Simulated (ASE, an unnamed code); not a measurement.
# Twisted Zr2CO2 MXene bilayer, 21.79° (70 atoms): cost and accuracy of settings, part 3 of 3

One fixed geometry of twisted Zr2CO2 MXene bilayer, 21.79° (70 atoms) is solved on a ladder of settings. A setting counts as converged where the r.m.s. difference of forces stays under 1 % of the r.m.s. force.

unnamed code; Kohn-Sham DFT, PBE+D4, PAW (set soft_2), plane waves.

The cell: 14 C, 28 Zr and 28 O. Sampling is at Γ alone, for a cell whose shortest periodic width is 8 Å.

So far. Step 6 (Functional r2SCAN+D4 (500 eV)): Forces differ from the reference by 115 meV/Å r.m.s., 47 % of their size; the gap by +0.30 eV. It took 34 s and 10 cycles; the reference's time can't be set against it, since the two runs asked for unlike analyses. Step 7 (Changed: scf.eigensolver.kind = "davidson"): Forces differ from the reference by 0.013 meV/Å r.m.s., 0.0051 % of their size, well within a tolerance of 1 %.

### Step 9. The reference in detail

With the settings judged, the reference run is read for its physics.

Length of the force by element:

```
element  coordination  atoms  mean length of the force (eV/Å)  spread   least   most
      C           all     14                            0.210  0.0926  0.0889  0.451
      O           all     28                            0.211  0.0834  0.0739  0.417
     Zr           all     28                            0.593   0.156   0.281  0.946
```

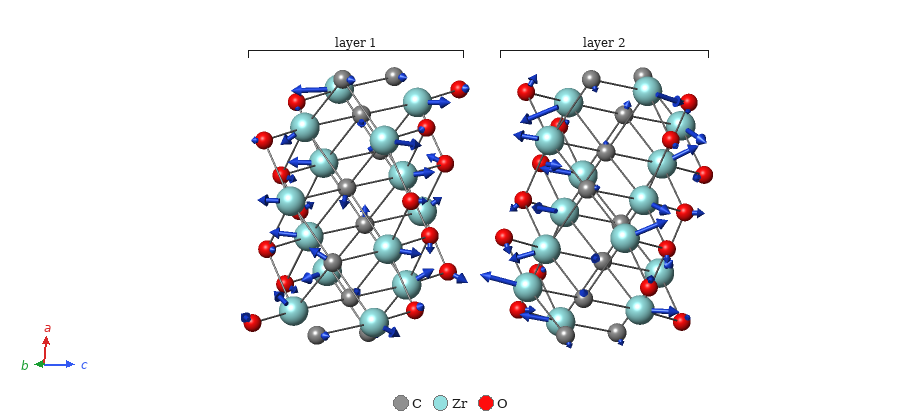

Forces as arrows; the longest in the cell is 0.946 eV/Å. Some periodic images of atoms are drawn too.

Löwdin charges by element (they lack the spilled electrons, 0.032 e an atom on average):

```
element  coordination  atoms  mean charge (e)  spread   least    most
      C           all     14           -0.898  0.0015  -0.901  -0.895
      O           all     28           -0.635  0.0051  -0.645  -0.621
     Zr           all     28             1.16  0.0058    1.16    1.18
```

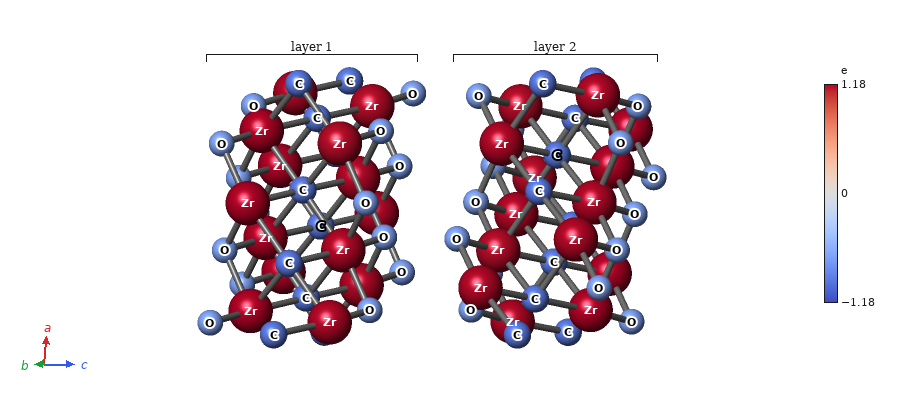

Atoms coloured by Löwdin charge. Some periodic images of atoms are drawn too.

By region:

```
 region  atoms  mean length of the force (eV/Å)
layer 1     35                            0.343
layer 2     35                            0.385
```

States in the cell by windows of 1 eV, zero at the Fermi level; the larger projections on atomic orbitals stand beside the total:

```
from (eV)  to (eV)  total  layer 2  layer 1  Zr d   O p   C p   C s
      -10       -9   27.5     13.9     13.5   5.9   0.4   0.1  16.3
       -9       -8    0.5      0.0      0.4   0.1   0.0   0.0   0.3
       -8       -6    0.0      0.0      0.0   0.0   0.0   0.0   0.0
       -6       -5    8.4      5.6      2.8   2.3   4.5   0.8   0.0
       -5       -4   94.8     48.4     46.0  24.0  60.1   5.6   0.5
       -4       -3   64.9     29.6     34.7  10.7  46.3   4.0   1.0
       -3       -2   24.3     12.4     11.7   6.7   8.6   8.0   0.0
       -2       -1   50.1     24.6     24.8  12.2  11.8  23.5   0.1
       -1        0    7.3      4.0      3.1   0.7   2.0   4.1   0.0
        0        1    2.3      0.4      1.8   0.3   0.6   1.4   0.0
        1        2   31.6     15.7     15.3  24.4   4.5   1.9   0.0
        2        3    7.6      4.4      2.7   5.6   1.1   0.3   0.0
        3        4   63.4     31.9     30.6  51.1   5.0   4.7   0.0
```

With fixed occupations the program's Fermi level is the highest filled level; weight inside the gap is the broadening of levels at its edges.

Between -26 and -10 eV lie 56 more states.

The stored curve holds about 336 of the 560 electrons; the rest, give or take the few that broadening carries across the Fermi level, lie in deeper levels below its range.

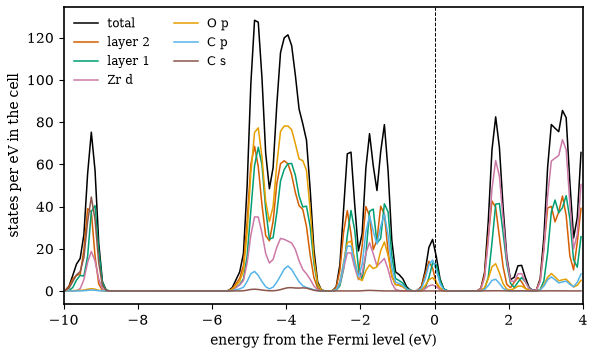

Total and projected density of states, with the broadening of the input.

The levels nearest the highest filled one (over half full), pooled over k-points and spins:

```
level less the highest filled one (eV)  occupation
                                 -1.22           2
                                -0.931           2
                                -0.146           2
                                -0.125           2
                               -0.0243           2
                                     0           2
                                  1.52           0
                                  1.53           0
                                  1.53           0
                                  1.56           0
                                  1.59           0
                                  1.60           0
```

Planar average of the electrostatic potential energy along the normal, with the Fermi level as zero, after a running mean with a triangular window 4 Å wide at its base:

```
height (Å)  potential energy (eV)
       0.0                   5.56
       1.2                   5.57
       2.2                   5.58
       3.4                   5.59
       4.5                   5.60
       5.6                   5.49
       6.7                   2.79
       7.8                  -4.28
       8.9                 -10.16
      10.1                  -9.21
      11.1                  -9.93
      12.3                  -8.00
      13.5                  -0.05
      14.5                   0.65
      15.7                  -7.14
      16.8                 -10.24
      17.9                  -9.33
      19.0                 -10.39
      20.2                  -5.48
      21.2                   1.93
      22.4                   5.29
      23.4                   5.51
      24.6                   5.53
      25.8                   5.54
      26.8                   5.55
      28.0                   5.56
```

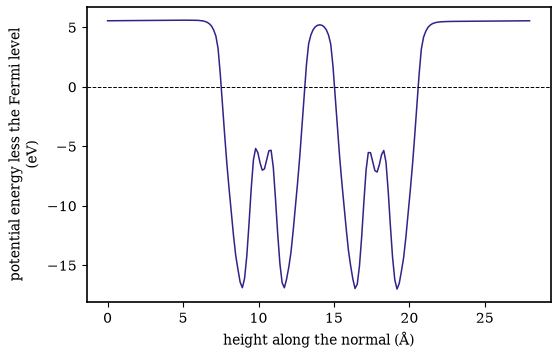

Planar average of the electrostatic potential energy; the dashed line is the Fermi level.

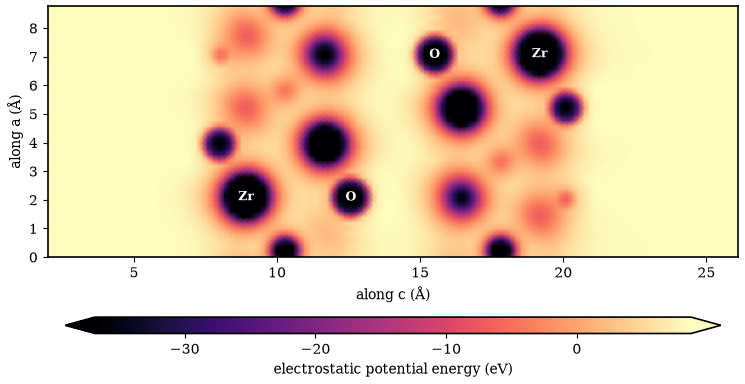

Electrostatic potential energy in the ca plane at fractional y = 0.046, with atoms of Zr and O within 0.2 Å of it. With pseudopotentials it is smooth inside the atoms' cores, unlike the true potential. The far vacuum is left out of the map.

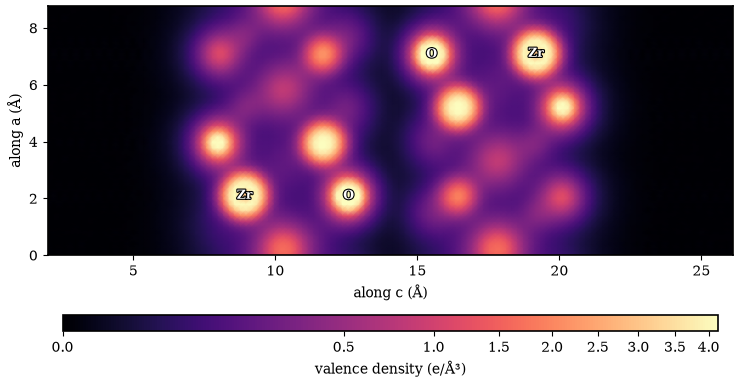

Valence density in the ca plane at fractional y = 0.046, with atoms of Zr and O within 0.2 Å of it. It is the smooth field of the valence electrons, not physical close to the nuclei. The colour scale is stretched toward low values. The far vacuum is left out of the map.

Mean Löwdin charges: C -0.90, O -0.63, Zr +1.16 e (they miss 0.40 % of the electrons, so they add up to more than the cell's charge). The largest share in the top eV of filled states is C p (58 % of the projected weight), and in the lowest eV of empty states Zr d (79 % of the projected weight). The potential stands 5.53 eV above the highest filled level over the upper face and 5.60 eV under the lower one, a reading of the ionisation potential at this level on the run's k-points, but a rough one: there is no dipole correction, and the values are taken inside the vacuum, not at the faces.

### Step 10. Structure statistics

These statistics describe the geometry on which the runs were made.

Normalised to the volume that the atoms fill. g(r), total and by pair (bins of 0.2 Å):

```
r (Å)  total   O-O  O-Zr   O-C  Zr-Zr   Zr-C    C-C
 2.00   0.07  0.00  0.22  0.00   0.00   0.00   0.00
 2.20   2.77  0.00  8.65  0.00   0.00   0.00   0.00
 2.40   2.31  0.00  0.00  0.00   0.00  14.50   0.00
 2.60   0.00  0.00  0.00  0.00   0.00   0.00   0.00
 2.80   0.02  0.12  0.00  0.00   0.00   0.00   0.00
 3.00   1.44  0.00  0.00  8.98   0.00   0.00   0.00
 3.20   0.76  2.25  0.00  0.00   1.77   0.00   2.85
 3.40   2.82  5.60  0.00  0.00   9.10   0.00  11.70
 3.60   0.38  0.43  0.96  0.00   0.00   0.00   0.00
 3.80   0.10  0.39  0.13  0.00   0.00   0.00   0.00
 4.00   1.64  0.00  2.71  0.00   0.00   4.79   0.00
 4.20   0.11  0.00  0.32  0.00   0.00   0.06   0.00
 4.40   0.78  0.59  0.13  4.02   0.00   0.00   0.00
 4.60   0.21  0.00  0.27  0.00   0.79   0.00   0.00
 4.80   0.26  0.25  0.14  0.00   1.06   0.00   0.00
 5.00   1.41  1.62  3.50  0.00   0.23   0.00   0.00
 5.20   2.04  0.21  3.13  0.21   0.21   5.85   0.00
 5.40   0.19  0.40  0.19  0.20   0.20   0.00   0.00
 5.60   0.96  0.03  0.18  5.55   0.03   0.00   0.12
 5.80   1.54  2.58  0.17  0.34   5.17   0.00   4.75
 6.00   0.29  1.12  0.08  0.37   0.16   0.00   0.00
 6.20   0.12  0.30  0.08  0.10   0.00   0.22   0.00
 6.40   0.30  0.28  0.34  0.42   0.14   0.35   0.00
 6.60   0.88  1.83  0.08  0.26   2.09   0.26   3.65
 6.80   0.99  1.80  1.93  0.25   0.00   0.29   0.00
 7.00   1.25  0.04  2.06  0.23   0.12   3.33   0.00
 7.20   0.71  0.33  0.11  3.32   0.22   0.33   0.00
 7.40   0.47  0.00  0.41  0.25   1.66   0.21   0.00
```

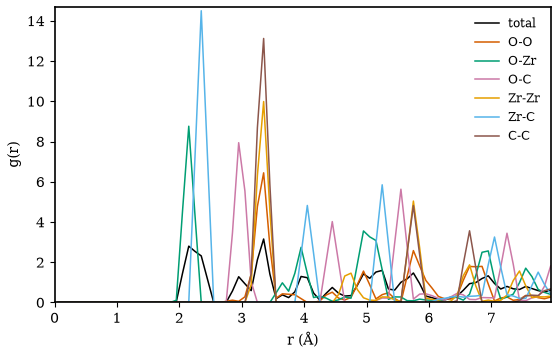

Pair distribution functions, lightly smoothed.

Bonds by pair of elements; cutoffs follow the first minimum of g(r), held within bounds set by covalent radii, and pairs that aren't listed don't count as bonded:

```
pair A-B  cutoff (Å)  bonds  mean length (Å)  spread (Å)  shortest (Å)  B about A  A about B
    O-Zr        2.82     84             2.12       0.015          2.09          3          3
    Zr-C        2.81     84             2.35       0.014          2.32          3          6
```

How many atoms have how many bonded neighbours:

```
element  mean   3   6
      C     6   0  14
      O     3  28   0
     Zr     6   0  28
```

First main peaks of g(r), for some of the pairs, lie near 3.30 Å (O-O), 2.13 Å (O-Zr), 2.99 Å (O-C), 3.32 Å (Zr-Zr), 2.35 Å (Zr-C) and 3.32 Å (C-C). Counting bonds as in the table, all C atoms have 6, all O atoms have 3 and all Zr atoms have 6 bonded neighbours.

A closer look about Zr63, which bears the longest force: 8 atoms, nearest first, numbered in the order of the input, with positions taken from that point.

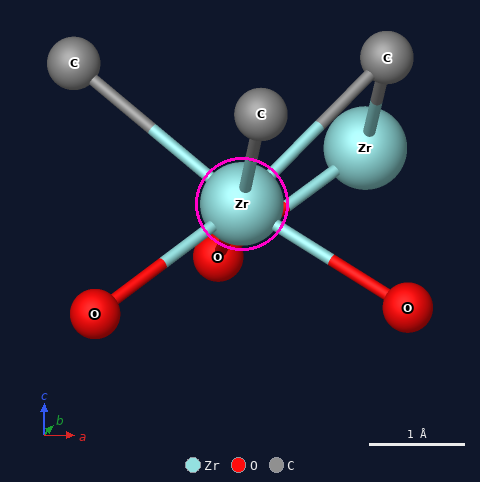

The atoms of the table, within 3.3 Å (arrows a, b, c point along x, y, z); some may hide others; the central atom is ringed.

```
atom      x      y      z  distance (Å)  bonds  Löwdin charge (e)     Fx     Fy  Fz (eV/Å)
Zr63   0.00   0.00   0.00          0.00      6               1.16  -0.22  -0.31      -0.87
 O65  -0.66   1.80  -0.95          2.13      3              -0.63   0.27   0.05       0.14
 O70   1.87  -0.37  -0.96          2.14      3              -0.64  -0.01   0.01       0.23
 O60  -1.26  -1.46  -0.95          2.15      3              -0.64  -0.12   0.13       0.38
 C36   1.25   1.43   1.35          2.32      6              -0.90   0.00   0.19       0.03
 C66   0.61  -1.82   1.35          2.35      6              -0.90   0.12   0.14       0.07
 C61  -1.89   0.35   1.36          2.35      6              -0.90   0.08   0.04       0.00
Zr43   0.61   3.22  -0.01          3.28      6               1.16   0.07   0.31      -0.76
```

The column of bonds counts only the pairs O-Zr within 2.82 Å, Zr-C within 2.81 Å; other neighbours, such as metal atoms beside each other in a compound, aren't counted, and periodic images can show an atom twice.

### Step 11. Summary of results

- free energy per atom: -1952.0945 eV/atom
- r.m.s. force component: 0.246 eV/Å
- gap (highest filled to lowest empty level): 1.52 eV
- potential in mid-vacuum, over the Fermi level: 5.561 eV
- wall time of the 6 DFT runs: 2.1 min

What this shows: Tightening the reference moves its forces by 1.1 % with cutting off the images along the normal and 3.0e-4 % with the preset high at the same cutoff, so it isn't converged in the treatment of images. No finished run tests a higher cutoff or a denser k-mesh on its own, so convergence there is open. Of the other numerical variants, scf.eigensolver.kind = "davidson" (0.0051 %) stays within 1 % of the reference. Accuracy high had no effect here: forces stay within 0.002 meV/Å and the energy within 0.002 meV/atom. Among the changes of functional, dispersion, potentials or spin set against this reference, functional r2SCAN+D4 (500 eV) moves the forces most, by 115 meV/Å r.m.s. (47 %).

In the run with isolated slab (cell lengthened by the program): the potential stands 5.47 eV above the highest filled level over the upper face and 5.63 eV under the lower one, a reading of the ionisation potential at this level on the run's k-points; the difference is the slab's dipole. In the reference run: between filled and empty levels lie 1.52 eV at Γ alone; the mesh holds the band edges only if they fold onto it, so the gap at this level can be narrower or closed, while semilocal functionals tend to narrow gaps against experiment. The potential stands 5.53 eV above the highest filled level over the upper face and 5.60 eV under the lower one, a reading of the ionisation potential at this level on the run's k-points, but a rough one: there is no dipole correction, and the values are taken inside the vacuum, not at the faces. Counting bonds as in the table, all C atoms have 6, all O atoms have 3 and all Zr atoms have 6 bonded neighbours.

What to keep in mind: The geometry was built by rule, was displaced at random and isn't relaxed at this level: its force components are 0.25 eV/Å r.m.s.

Measured cost of this study's runs, whether or not they are used above (unnamed code, SCF and DOS, Zr2CO2, 70 atoms, k-mesh 1×1×1), all on 4 threads of Intel Xeon Platinum 8559C (Emerald Rapids), shared host:

| level | cutoff | runs | wall time |
| --- | --- | --- | --- |
| PBE+D4 | 420 eV | 4 | 13 to 29 s each |
| PBE+D3(BJ) | 420 eV | 1 | 13 s |
| r2SCAN+D4 | 500 eV | 1 | 34 s |

[Logs are printed without paths, hosts, clocks, repeated set-up lines and the standing remarks that a program may print on its own settings, such as how far it seeks lower states.]

[Hosts, paths, dates, database ids (printed as entryN), source tags and the programs' standing remarks are cut or masked in the printed files.]
